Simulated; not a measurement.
Run report: ZrH$_{4}$O$_{3}$F, geometry relaxation (part 1 of 2)

ZrH$_{4}$O$_{3}$F, multiplicity 2, computed with UKS B3LYP-D4/def2-SVP.

The run did not end well. The input holds or restrains some coordinates. It belongs to a series of runs on one base structure; here: pulled along the bonds that form and break, towards end B.

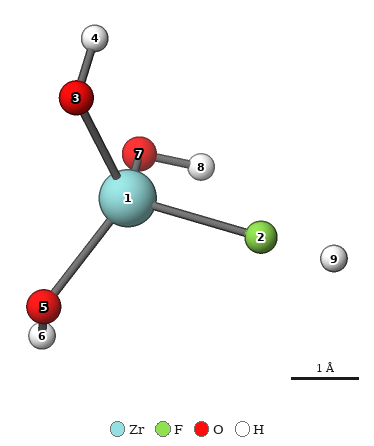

Figure 1. The structure as given in the input (ball-and-stick view, seen at a tilt; atoms are numbered from 1 in the order of the input). Sticks mark near contacts. Bond lengths as drawn: F–Zr 2.23 Å, H–O 1.01 Å and O–Zr 2.07 Å.

## The input
```yaml
crystal:
  periodic: [false, false, false]
  atoms:
    - { symbol: Zr, position_ang: [0.0, 0.0, 0.0] }
    - { symbol: F, position_ang: [0.0, 0.0, 2.23] }
    - { symbol: O, position_ang: [1.952, 0.0, -0.6893] }
    - { symbol: H, position_ang: [2.2684, -0.9521, -0.806] }
    - { symbol: O, position_ang: [-0.975, 1.6891, -0.6893] }
    - { symbol: H, position_ang: [-1.9328, 1.4584, -0.9117] }
    - { symbol: O, position_ang: [-0.975, -1.6891, -0.6893] }
    - { symbol: H, position_ang: [-1.4296, -2.1548, 0.0831] }
    - { symbol: H, position_ang: [0.0, 0.0, 3.45] }
magnetization:
  spin_polarized: true
  initial_magnetization: 1
basis:
  gaussian: { orbitals: def2-SVP }
hamiltonian:
  xc: b3lyp
  dispersion: d4
relax:
  f_tol: 0.15
  max_steps: 25
  restrain:
    - { distance: [1, 8], at: 0.92, k: 30.0 }
    - { distance: [0, 1], at: 3.18, k: 30.0 }
```

Run on 4 threads of Arm Neoverse V2, 24 GiB of memory available, shared host.

Command:
```bash
dft run input.yaml --threads 4 --pin off --max-ram 5120MiB --backend cpu --events-out ev --progress --plain --runs-dir out
```

## Output
```
The last accepted step is kept in [file] (removed where the run ends without a failure and the disk answers)
Engine: dft, aarch64-unknown-linux-gnu
Functional definition: B3LYP
  parameter a0 = 0.2
  parameter ax = 0.72
  parameter ac = 0.81
  exchange = (1 - a0 - ax)*slater_x + ax*b88_x + a0*exact_x
  correlation = (1 - ac)*vwn_rpa_c + ac*lyp_c
1127 factors; integrals over basis functions are off by at most 3.5e-4 eV
mean field evaluation 1: about -10181.6652 eV, gradient 6.9e1 eV
mean field evaluation 2: about -9924.7304 eV, gradient 2.4e2 eV
mean field evaluation 4: about -10198.6975 eV, gradient 1.6e1 eV
mean field evaluation 8: about -10199.7478 eV, gradient 3.2e-1 eV
mean field evaluation 16: about -10199.7795 eV, gradient 2.0e-3 eV
mean field evaluation 32: about -10198.9025 eV, gradient 8.0e0 eV
mean field -10199.77948689 eV, -374.8349824843 hartree, gradient 1.6e-5 eV, S^2 0.754190; 4 other end points of the search recorded, 0 dependent functions left out
the calculation of the forces begins
reference -10199.77983172 eV, -374.8349951567 hartree; 25, 24 occupied and 82, 83 virtual orbitals, 1127 factors
relax step   1: F+E_penalty+E_count = -10200.00810833 eV  Δ(F+E_penalty+E_count) = +0.000e0 eV  max|allowed force component| = 2.540e0 eV/Å  E_restraint = 14.88750000 eV  max|allowed force component, restraints' pulls added| = 3.536e1 eV/Å  Δτ_max = 0.0000 Å  (67 SCF iters, accepted)
  distance F 1 - H 8 = 1.2200 Å
  distance Zr 0 - F 1 = 2.2300 Å
these checks for a lower state are left out or cut short: starts, cluster_reference, orbital_swaps, neighbouring_geometries, increment
1127 factors; integrals over basis functions are off by at most 3.5e-4 eV
mean field -10200.21037145 eV, -374.8508172000 hartree, gradient 8.1e-6 eV, S^2 0.752596; 0 other end points of the search recorded, 0 dependent functions left out
[... from here on the field's lines of each further geometry are left out, up to the last ...]
relax step   2: F+E_penalty+E_count = -10200.43426649 eV  Δ(F+E_penalty+E_count) = -4.262e-1 eV  max|allowed force component| = 2.633e0 eV/Å  E_restraint = 5.49363971 eV  max|allowed force component, restraints' pulls added| = 2.440e1 eV/Å  Δτ_max = 0.1947 Å  (49 SCF iters, accepted)
relax step   3: F+E_penalty+E_count = -10200.44417523 eV  Δ(F+E_penalty+E_count) = -9.909e-3 eV  max|allowed force component| = 9.103e0 eV/Å  E_restraint = 0.91262764 eV  max|allowed force component, restraints' pulls added| = 1.198e1 eV/Å  Δτ_max = 0.1990 Å  (43 SCF iters, accepted)
relax step   4: F+E_penalty+E_count = -10201.03543233 eV  Δ(F+E_penalty+E_count) = -5.913e-1 eV  max|allowed force component| = 1.271e0 eV/Å  E_restraint = 0.01836282 eV  max|allowed force component, restraints' pulls added| = 2.294e0 eV/Å  Δτ_max = 0.1912 Å  (42 SCF iters, accepted)
relax step   5: F+E_penalty+E_count = -10201.20482914 eV  Δ(F+E_penalty+E_count) = -1.694e-1 eV  max|allowed force component| = 5.193e-1 eV/Å  E_restraint = 0.00282346 eV  max|allowed force component, restraints' pulls added| = 5.972e-1 eV/Å  Δτ_max = 0.2000 Å  (42 SCF iters, accepted)
relax step   6: F+E_penalty+E_count = -10201.30402243 eV  Δ(F+E_penalty+E_count) = -9.919e-2 eV  max|allowed force component| = 1.069e0 eV/Å  E_restraint = 0.00052873 eV  max|allowed force component, restraints' pulls added| = 1.069e0 eV/Å  Δτ_max = 0.1916 Å  (43 SCF iters, accepted)
relax step   7: F+E_penalty+E_count = -10201.44014499 eV  Δ(F+E_penalty+E_count) = -1.361e-1 eV  max|allowed force component| = 2.379e-1 eV/Å  E_restraint = 0.00203598 eV  max|allowed force component, restraints' pulls added| = 4.989e-1 eV/Å  Δτ_max = 0.2000 Å  (42 SCF iters, accepted)
relax step   8: F+E_penalty+E_count = -10201.51688759 eV  Δ(F+E_penalty+E_count) = -7.674e-2 eV  max|allowed force component| = 1.604e-1 eV/Å  E_restraint = 0.00091989 eV  max|allowed force component, restraints' pulls added| = 2.008e-1 eV/Å  Δτ_max = 0.1998 Å  (42 SCF iters, accepted)
relax step   9: F+E_penalty+E_count = -10201.55584891 eV  Δ(F+E_penalty+E_count) = -3.896e-2 eV  max|allowed force component| = 1.950e-1 eV/Å  E_restraint = 0.00146551 eV  max|allowed force component, restraints' pulls added| = 3.461e-1 eV/Å  Δτ_max = 0.2000 Å  (39 SCF iters, accepted)
relax step  10: F+E_penalty+E_count = -10201.55941290 eV  Δ(F+E_penalty+E_count) = -3.564e-3 eV  max|allowed force component| = 3.772e-1 eV/Å  E_restraint = 0.00138815 eV  max|allowed force component, restraints' pulls added| = 3.079e-1 eV/Å  Δτ_max = 0.2000 Å  (36 SCF iters, accepted)
relax step  11: F+E_penalty+E_count = -10201.56569978 eV  Δ(F+E_penalty+E_count) = -6.287e-3 eV  max|allowed force component| = 3.232e-1 eV/Å  E_restraint = 0.00122884 eV  max|allowed force component, restraints' pulls added| = 2.615e-1 eV/Å  Δτ_max = 0.0296 Å  (38 SCF iters, accepted)
relax step  12: F+E_penalty+E_count = -10201.54563907 eV  Δ(F+E_penalty+E_count) = +2.006e-2 eV  max|allowed force component| = 1.623e0 eV/Å  E_restraint = 0.03087594 eV  max|allowed force component, restraints' pulls added| = 2.816e0 eV/Å  Δτ_max = 0.1724 Å  (34 SCF iters, rejected (line search))
relax step  13: F+E_penalty+E_count = -10201.57660133 eV  Δ(F+E_penalty+E_count) = -1.090e-2 eV  max|allowed force component| = 3.402e-1 eV/Å  E_restraint = 0.00064779 eV  max|allowed force component, restraints' pulls added| = 3.402e-1 eV/Å  Δτ_max = 0.0841 Å  (35 SCF iters, accepted)
relax step  14: F+E_penalty+E_count = -10201.58462400 eV  Δ(F+E_penalty+E_count) = -8.023e-3 eV  max|allowed force component| = 8.510e-2 eV/Å  E_restraint = 0.00083795 eV  max|allowed force component, restraints' pulls added| = 1.050e-1 eV/Å  Δτ_max = 0.0999 Å  (37 SCF iters, accepted)
relax step  15: F+E_penalty+E_count = -10201.58634980 eV  Δ(F+E_penalty+E_count) = -1.726e-3 eV  max|allowed force component| = 6.289e-1 eV/Å  E_restraint = 0.00679888 eV  max|allowed force component, restraints' pulls added| = 1.206e0 eV/Å  Δτ_max = 0.1465 Å  (36 SCF iters, rejected (line search))
relax step  16: F+E_penalty+E_count = -10201.58823685 eV  Δ(F+E_penalty+E_count) = -3.613e-3 eV  max|allowed force component| = 7.040e-2 eV/Å  E_restraint = 0.00134822 eV  max|allowed force component, restraints' pulls added| = 3.080e-1 eV/Å  Δτ_max = 0.0717 Å  (36 SCF iters, accepted)
relax step  17: F+E_penalty+E_count = -10201.59088957 eV  Δ(F+E_penalty+E_count) = -2.653e-3 eV  max|allowed force component| = 6.609e-2 eV/Å  E_restraint = 0.00109171 eV  max|allowed force component, restraints' pulls added| = 2.153e-1 eV/Å  Δτ_max = 0.0726 Å  (36 SCF iters, accepted)
relax step  18: F+E_penalty+E_count = -10201.59165484 eV  Δ(F+E_penalty+E_count) = -7.653e-4 eV  max|allowed force component| = 1.419e-1 eV/Å  E_restraint = 0.00057587 eV  max|allowed force component, restraints' pulls added| = 2.053e-2 eV/Å  Δτ_max = 0.0354 Å  (38 SCF iters, accepted)
relax step  19: F+E_penalty+E_count = -10201.59394479 eV  Δ(F+E_penalty+E_count) = -2.290e-3 eV  max|allowed force component| = 2.334e-1 eV/Å  E_restraint = 0.00268988 eV  max|allowed force component, restraints' pulls added| = 6.007e-1 eV/Å  Δτ_max = 0.1646 Å  (33 SCF iters, accepted)
relax step  20: F+E_penalty+E_count = -10201.57943600 eV  Δ(F+E_penalty+E_count) = +1.451e-2 eV  max|allowed force component| = 1.154e0 eV/Å  E_restraint = 0.01896074 eV  max|allowed force component, restraints' pulls added| = 2.110e0 eV/Å  Δτ_max = 0.1496 Å  (35 SCF iters, rejected (line search))
relax step  21: F+E_penalty+E_count = -10201.59376775 eV  Δ(F+E_penalty+E_count) = +1.770e-4 eV  max|allowed force component| = 1.960e-1 eV/Å  E_restraint = 0.00067755 eV  max|allowed force component, restraints' pulls added| = 1.960e-1 eV/Å  Δτ_max = 0.0747 Å  (35 SCF iters, accepted)
relax step  22: F+E_penalty+E_count = -10201.60009265 eV  Δ(F+E_penalty+E_count) = -6.325e-3 eV  max|allowed force component| = 2.051e-1 eV/Å  E_restraint = 0.00263731 eV  max|allowed force component, restraints' pulls added| = 5.762e-1 eV/Å  Δτ_max = 0.0980 Å  (36 SCF iters, accepted)
relax step  23: F+E_penalty+E_count = -10201.60035568 eV  Δ(F+E_penalty+E_count) = -2.630e-4 eV  max|allowed force component| = 1.996e-1 eV/Å  E_restraint = 0.00259740 eV  max|allowed force component, restraints' pulls added| = 5.677e-1 eV/Å  Δτ_max = 0.0038 Å  (28 SCF iters, accepted)
the calculation of the forces begins
reference -10201.35093553 eV, -374.8927321567 hartree; 25, 24 occupied and 82, 83 virtual orbitals, 1127 factors
relax step  24: F+E_penalty+E_count = -10201.60118900 eV  Δ(F+E_penalty+E_count) = -8.333e-4 eV  max|allowed force component| = 1.657e-1 eV/Å  E_restraint = 0.00235260 eV  max|allowed force component, restraints' pulls added| = 5.155e-1 eV/Å  Δτ_max = 0.0090 Å  (31 SCF iters, accepted)
  distance F 1 - H 8 = 0.9324 Å
  distance Zr 0 - F 1 = 3.1782 Å
these checks for a lower state are left out or cut short: starts, cluster_reference, orbital_swaps, neighbouring_geometries, increment
1127 factors; integrals over basis functions are off by at most 5.0e-4 eV
mean field -10201.37422305 eV, -374.8935879572 hartree, gradient 3.9e-5 eV, S^2 0.751334; 0 other end points of the search recorded, 0 dependent functions left out
the calculation of the forces begins
reference -10201.37456196 eV, -374.8936004120 hartree; 25, 24 occupied and 82, 83 virtual orbitals, 1127 factors
relax step  25: F+E_penalty+E_count = -10201.62615649 eV  Δ(F+E_penalty+E_count) = -2.497e-2 eV  max|allowed force component| = 1.368e-1 eV/Å  E_restraint = 0.00147432 eV  max|allowed force component, restraints' pulls added| = 2.632e-1 eV/Å  Δτ_max = 0.1954 Å  (34 SCF iters, accepted)
  distance F 1 - H 8 = 0.9295 Å
  distance Zr 0 - F 1 = 3.1828 Å
```

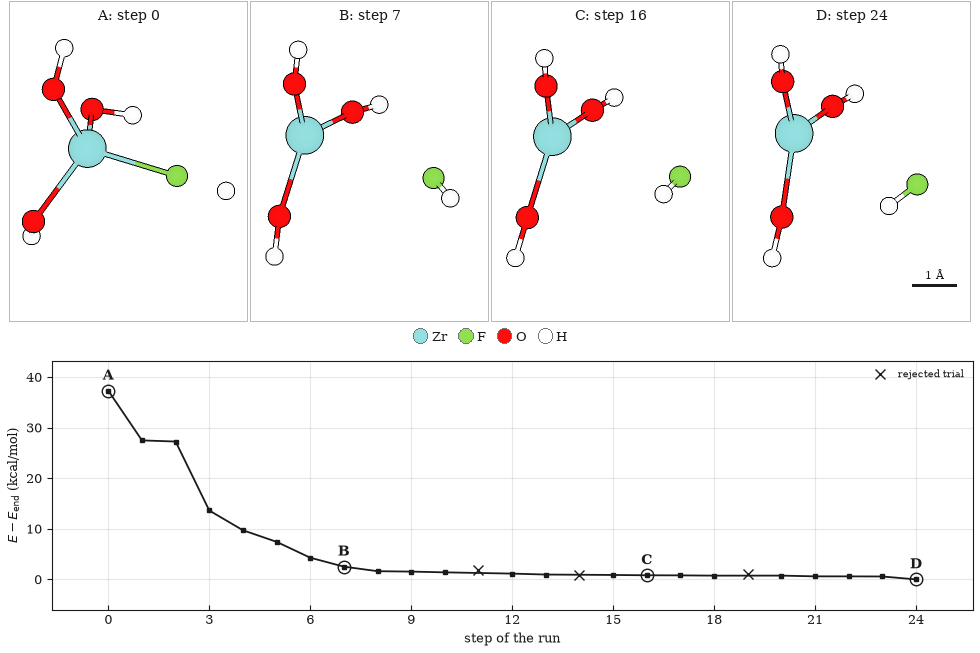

Figure 2. Frames of the restrained relaxation (ball-and-stick view, seen at a tilt) above the curves, on which the letters mark them (the first geometry is step 0 here and step 1 in the log).

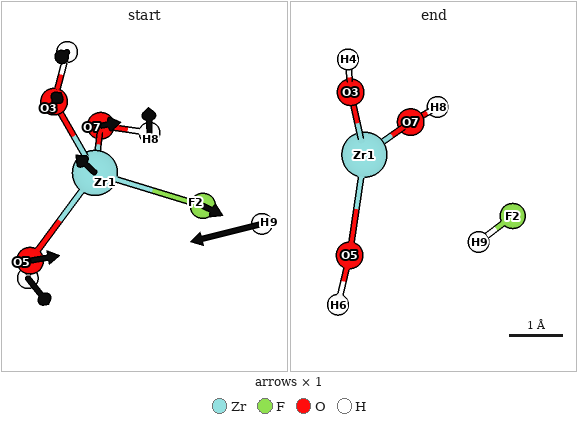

Figure 3. Before (left) and after (right) the restrained relaxation, at one scale (ball-and-stick view, seen at a tilt). The black arrows give the displacements, at true length. The relaxation stopped without meeting its thresholds, so the last structure isn't shown to be converged. After 24 geometry steps the energy has fallen by 37.3 kcal/mol. Largest force component: 2.5 eV/Å at the start, 0.14 eV/Å at the end. The line search rejected the trial steps at points 11, 14, 19 (counted from 0) and went back. The atom that moves furthest after the best rigid fit is H9 (1.41 Å). By element the largest moves are H 1.41 Å, Zr 0.67 Å, O 0.59 Å, F 0.46 Å. Among the contacts that change: Zr1–F2 2.230 → 3.183 Å, F2–H9 1.220 → 0.930 Å, Zr1–O3 2.070 → 1.935 Å, Zr1–O5 2.069 → 1.950 Å. New bonds form: F2–H9 (1.22 → 0.93 Å). Bonds break: Zr1–F2 (2.23 → 3.18 Å). Among the angles that change: Zr1–O3–H4 109.5° → 174.7°, Zr1–O5–H6 109.5° → 170.9°, O3–Zr1–O7 109.5° → 121.0°. (Atoms are counted from 1 in the order of the input.)

Timing: the B3LYP-D4/def2-SVP relaxation behind this (9 atoms in its input) lasted 57 s of wall time on 4 threads of Arm Neoverse V2. The machine was shared, and the program was a development build.
